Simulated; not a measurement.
# Geometry relaxation, with input and output: CH₃B

- system: CH₃B
- method: PBE0/def2-SVP, RKS

Figures and captions count atoms from 1; the log counts them from 0 in places.

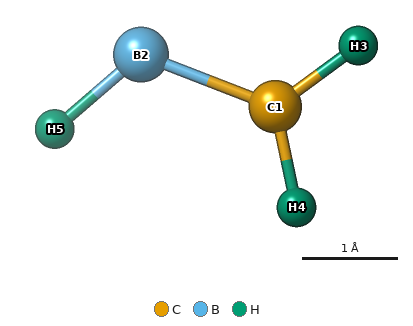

Figure 1. The structure as given in the input (ball-and-stick view, seen on its broad side; atoms are numbered from 1 in the order of the input).

Results in brief

- outcome: converged
- total energy: −64.540146 hartree
- basis functions: 43
- largest force: 0.007 eV/Å
- SCF solution under orbital rotations: stable
- dipole moment: 0.46 D
- hardware: 1 thread of Arm Neoverse V1, 24 GiB of memory available, shared host
- wall time: 6.3 s
- peak memory: 0.097 GiB

The input
```yaml
crystal:
  periodic: [false, false, false]
  atoms:
    - {symbol: C, position_ang: [-0.840100, 0.743300, -1.023500]}
    - {symbol: B, position_ang: [0.191800, 0.540800, 0.089100]}
    - {symbol: H, position_ang: [-1.406600, -0.078400, -1.457800]}
    - {symbol: H, position_ang: [-1.074500, 1.714900, -1.450600]}
    - {symbol: H, position_ang: [0.769100, 1.506600, 0.513000]}
basis:
  gaussian:
    orbitals: def2-SVP
hamiltonian:
  xc: pbe0
relax: {}
```

Launch command:
```bash
dft run job.yaml --threads 1 --pin off --max-ram 3480MiB --events-out events.jsonl --progress --plain --runs-dir runs
```

Output
```
The last accepted step is kept in runs//last_step.txt (removed where the run ends without a failure and the disk answers)
Functional definition: PBE0
  name "PBE0"
  parameter a = 0.25
  parameter kappa = 0.804
  parameter beta = 0.06672455060314922
  exchange = (1 - a)*pbe_x(kappa = kappa, mu = beta*pi^2/3) + a*exact_x
  correlation = pbe_c(beta = beta)
493 factors; integrals over basis functions are off by at most 3.3e-4 eV
mean field evaluation 1: about -1748.1802 eV, gradient 4.7e1 eV
mean field evaluation 2: about -1729.4633 eV, gradient 8.5e1 eV
mean field evaluation 4: about -1754.3595 eV, gradient 4.3e0 eV
mean field evaluation 8: about -1754.4209 eV, gradient 5.4e-2 eV
mean field -1754.42087515 eV, -64.4737779724 hartree, gradient 2.8e-5 eV, S^2 0.000000; 0 other end points of the search recorded, 0 dependent functions left out
the calculation of the forces begins
reference -1754.42089501 eV, -64.4737787025 hartree; 7, 7 occupied and 36, 36 virtual orbitals, 493 factors
relax step   1: F+E_penalty+E_count = -1754.42087515 eV  Δ(F+E_penalty+E_count) = +0.000e0 eV  max|allowed force component| = 4.898e0 eV/Å  Δτ_max = 0.0000 Å  (25 SCF iters, accepted)
these checks for a lower state are left out or cut short: starts, cluster_reference, orbital_swaps, neighbouring_geometries, increment
493 factors; integrals over basis functions are off by at most 3.7e-4 eV
mean field evaluation 16: about -1755.5281 eV, gradient 6.7e0 eV
mean field -1755.68485879 eV, -64.5202285147 hartree, gradient 1.1e-5 eV, S^2 0.000000; 0 other end points of the search recorded, 0 dependent functions left out
the calculation of the forces begins
reference -1755.68487918 eV, -64.5202292640 hartree; 7, 7 occupied and 36, 36 virtual orbitals, 493 factors
relax step   2: F+E_penalty+E_count = -1755.68485879 eV  Δ(F+E_penalty+E_count) = -1.264e0 eV  max|allowed force component| = 2.816e0 eV/Å  Δτ_max = 0.1930 Å  (27 SCF iters, accepted)
these checks for a lower state are left out or cut short: starts, cluster_reference, orbital_swaps, neighbouring_geometries, increment
493 factors; integrals over basis functions are off by at most 3.8e-4 eV
mean field -1756.11115315 eV, -64.5358945435 hartree, gradient 2.0e-5 eV, S^2 0.000000; 0 other end points of the search recorded, 0 dependent functions left out
the calculation of the forces begins
reference -1756.11117391 eV, -64.5358953064 hartree; 7, 7 occupied and 36, 36 virtual orbitals, 493 factors
relax step   3: F+E_penalty+E_count = -1756.11115315 eV  Δ(F+E_penalty+E_count) = -4.263e-1 eV  max|allowed force component| = 1.220e0 eV/Å  Δτ_max = 0.1992 Å  (25 SCF iters, accepted)
these checks for a lower state are left out or cut short: starts, cluster_reference, orbital_swaps, neighbouring_geometries, increment
493 factors; integrals over basis functions are off by at most 3.6e-4 eV
mean field evaluation 32: about -1756.1902 eV, gradient 4.1e-2 eV
mean field -1756.19022896 eV, -64.5388005258 hartree, gradient 7.7e-5 eV, S^2 0.000000; 0 other end points of the search recorded, 0 dependent functions left out
the calculation of the forces begins
reference -1756.19024961 eV, -64.5388012848 hartree; 7, 7 occupied and 36, 36 virtual orbitals, 493 factors
relax step   4: F+E_penalty+E_count = -1756.19022896 eV  Δ(F+E_penalty+E_count) = -7.908e-2 eV  max|allowed force component| = 3.585e-1 eV/Å  Δτ_max = 0.0803 Å  (23 SCF iters, accepted)
these checks for a lower state are left out or cut short: starts, cluster_reference, orbital_swaps, neighbouring_geometries, increment
493 factors; integrals over basis functions are off by at most 3.6e-4 eV
mean field -1756.20570278 eV, -64.5393691781 hartree, gradient 5.4e-5 eV, S^2 0.000000; 0 other end points of the search recorded, 0 dependent functions left out
the calculation of the forces begins
reference -1756.20572340 eV, -64.5393699360 hartree; 7, 7 occupied and 36, 36 virtual orbitals, 493 factors
relax step   5: F+E_penalty+E_count = -1756.20570278 eV  Δ(F+E_penalty+E_count) = -1.547e-2 eV  max|allowed force component| = 1.671e-1 eV/Å  Δτ_max = 0.0328 Å  (23 SCF iters, accepted)
these checks for a lower state are left out or cut short: starts, cluster_reference, orbital_swaps, neighbouring_geometries, increment
493 factors; integrals over basis functions are off by at most 3.1e-4 eV
mean field -1756.22646948 eV, -64.5401323405 hartree, gradient 2.5e-5 eV, S^2 0.000000; 0 other end points of the search recorded, 0 dependent functions left out
the calculation of the forces begins
reference -1756.22649014 eV, -64.5401330995 hartree; 7, 7 occupied and 36, 36 virtual orbitals, 493 factors
relax step   6: F+E_penalty+E_count = -1756.22646948 eV  Δ(F+E_penalty+E_count) = -2.077e-2 eV  max|allowed force component| = 6.567e-2 eV/Å  Δτ_max = 0.1155 Å  (25 SCF iters, accepted)
these checks for a lower state are left out or cut short: starts, cluster_reference, orbital_swaps, neighbouring_geometries, increment
493 factors; integrals over basis functions are off by at most 3.1e-4 eV
mean field -1756.22682806 eV, -64.5401455179 hartree, gradient 5.1e-5 eV, S^2 0.000000; 0 other end points of the search recorded, 0 dependent functions left out
the calculation of the forces begins
reference -1756.22684872 eV, -64.5401462770 hartree; 7, 7 occupied and 36, 36 virtual orbitals, 493 factors
relax step   7: F+E_penalty+E_count = -1756.22682806 eV  Δ(F+E_penalty+E_count) = -3.586e-4 eV  max|allowed force component| = 4.640e-3 eV/Å  Δτ_max = 0.0140 Å  (23 SCF iters, accepted)
493 factors; integrals over basis functions are off by at most 3.1e-4 eV
mean field evaluation 64: about -1756.2268 eV, gradient 3.7e-4 eV
```

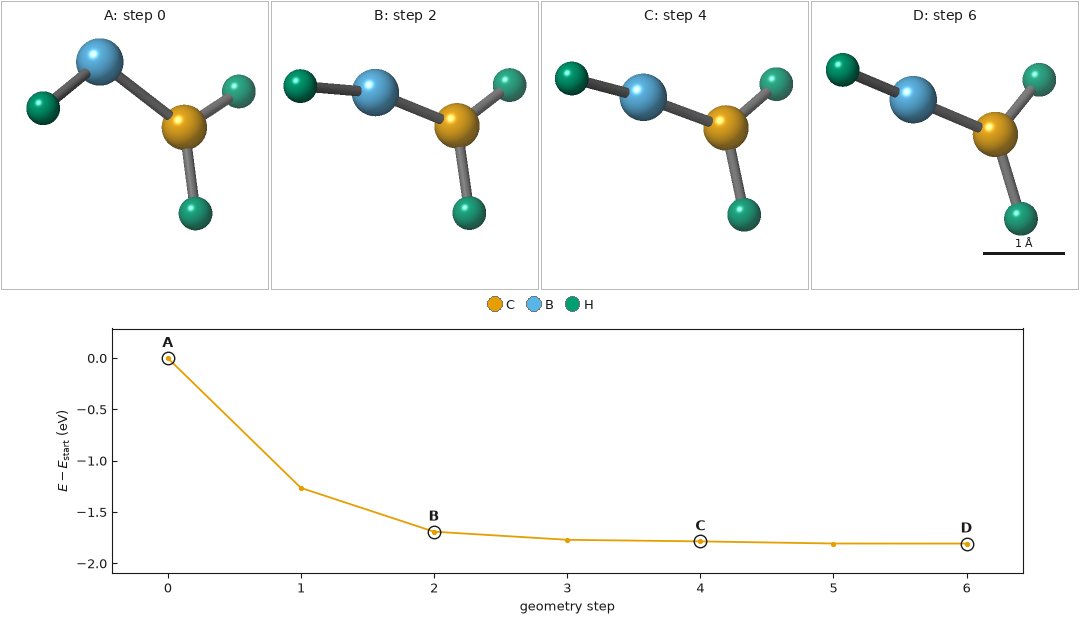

Figure 2. Frames of the relaxation (ball-and-stick view, seen at a tilt) above the curves, on which the letters mark them (the first geometry is step 0 here and step 1 in the log).

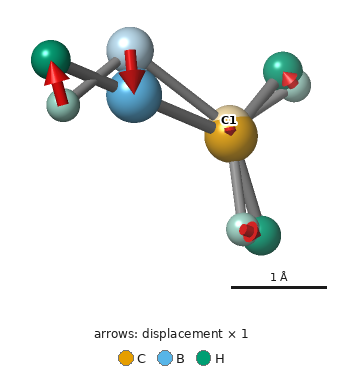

Figure 3. Start (faint) and end (solid) with the displacements as red arrows, at true length (ball-and-stick view, seen at a tilt). The two geometries are laid on each other by the best rigid fit. H5 moves most after the best rigid fit: 0.49 Å. By element the largest moves are H 0.49 Å, B 0.48 Å, C 0.09 Å. Among the contacts that change: C1–B2 1.531 → 1.384 Å, B2–H5 1.202 → 1.189 Å, C1–H3 1.088 → 1.095 Å. Among the angles that change: C1–B2–H5 118.3° → 179.9°. The energy falls by 1.806 eV in 6 geometry steps. The largest force component goes from 4.9 to 0.0046 eV/Å. (Atoms are counted from 1 in the order of the input.)

```
mean field -1756.22682806 eV, -64.5401455179 hartree, gradient 5.1e-5 eV, S^2 0.000000; 1 other end points of the search recorded, 0 dependent functions left out
the calculation of the forces begins
reference -1756.22684872 eV, -64.5401462770 hartree; 7, 7 occupied and 36, 36 virtual orbitals, 493 factors
Total energy: -1756.22684872 eV, -64.5401462770 hartree
Atom 0 at    -0.860913     0.816107    -1.058591 Å, force    -0.004578     0.000247    -0.004640 eV/Å
Atom 1 at     0.105323     0.986100    -0.082583 Å, force     0.002759     0.000250     0.002810 eV/Å
Atom 2 at    -1.278608    -0.165143    -1.308215 Å, force     0.001079     0.000764     0.000910 eV/Å
Atom 3 at    -1.261444     1.656427    -1.635938 Å, force    -0.001157    -0.000630    -0.001159 eV/Å
Atom 4 at     0.935342     1.133709     0.755528 Å, force     0.001897    -0.000632     0.002079 eV/Å
Dipole moment:     0.066494     0.012006     0.067126 e Å
```

Trajectory as extended XYZ (Å, eV, eV/Å), 7 frames, from step=1 to step=7
```
5
Properties=species:S:1:pos:R:3:forces:R:3 step=1 energy=-1754.42088
C    -0.8401    0.7433   -1.0235    2.7121  -3.3474   3.4610
B     0.1918    0.5408    0.0891   -3.9635   4.0665  -4.8981
H    -1.4066   -0.0784   -1.4578   -0.2826  -0.1230  -0.2689
H    -1.0745    1.7149   -1.4506    0.3568   0.5568   0.2570
H     0.7691    1.5066    0.5130    1.1772  -1.1530   1.4490
5
Properties=species:S:1:pos:R:3:forces:R:3 step=2 energy=-1755.68486
C    -0.8603    0.7012   -1.0354    1.0826  -1.3437   1.3701
B     0.1282    0.6954   -0.0075   -0.9103   2.8157  -1.4561
H    -1.4264   -0.1220   -1.4700   -0.0813  -0.0333  -0.0754
H    -1.0753    1.6947   -1.4488    0.1318   0.1403   0.1074
H     0.8735    1.4579    0.6319   -0.2228  -1.5790   0.0539
5
Properties=species:S:1:pos:R:3:forces:R:3 step=3 energy=-1756.11115
C    -0.8664    0.7009   -1.0488   -0.2591  -0.2925  -0.1759
B     0.0907    0.8779   -0.0780    1.2202   1.0689   1.0667
H    -1.4059   -0.1642   -1.4378    0.0500   0.0698   0.0211
H    -1.1188    1.6797   -1.4897   -0.0733  -0.0250  -0.0836
H     0.9401    1.3330    0.7246   -0.9377  -0.8212  -0.8282
5
Properties=species:S:1:pos:R:3:forces:R:3 step=4 energy=-1756.19023
C    -0.8512    0.7241   -1.0313   -0.3467  -0.0117  -0.3585
B     0.1101    0.9394   -0.0693    0.2439   0.1516   0.2287
H    -1.3841   -0.1447   -1.4218    0.1701  -0.1513   0.2051
H    -1.1713    1.6455   -1.5400    0.0527   0.1699   0.0219
H     0.9362    1.2630    0.7326   -0.1200  -0.1585  -0.0972
5
Properties=species:S:1:pos:R:3:forces:R:3 step=5 energy=-1756.20570
C    -0.8589    0.7360   -1.0375   -0.0975   0.1671  -0.1584
B     0.1072    0.9547   -0.0741    0.0025  -0.0395   0.0147
H    -1.3648   -0.1607   -1.4007    0.1092  -0.0600   0.1354
H    -1.1778    1.6587   -1.5507    0.0049  -0.0126   0.0161
H     0.9339    1.2385    0.7333   -0.0190  -0.0550  -0.0079
5
Properties=species:S:1:pos:R:3:forces:R:3 step=6 energy=-1756.22647
C    -0.8607    0.8081   -1.0570   -0.0634   0.0022  -0.0657
B     0.1045    0.9820   -0.0828    0.0542   0.0116   0.0548
H    -1.2865   -0.1670   -1.3160    0.0067   0.0153   0.0037
H    -1.2517    1.6595   -1.6263   -0.0067  -0.0219  -0.0032
H     0.9341    1.1446    0.7523    0.0091  -0.0073   0.0104
5
Properties=species:S:1:pos:R:3:forces:R:3 step=7 energy=-1756.22683
C    -0.8609    0.8161   -1.0586   -0.0046   0.0002  -0.0046
B     0.1053    0.9861   -0.0826    0.0028   0.0003   0.0028
H    -1.2786   -0.1651   -1.3082    0.0011   0.0008   0.0009
H    -1.2614    1.6564   -1.6359   -0.0012  -0.0006  -0.0012
H     0.9353    1.1337    0.7555    0.0019  -0.0006   0.0021
```

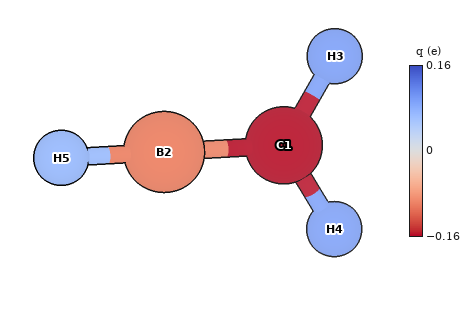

Figure 4. Mulliken charges, as the colour of each atom (ball-and-stick view, seen at an oblique angle; atoms are numbered from 1 in the order of the input). By element: C −0.16, B −0.09 and H +0.06 to +0.09 e.
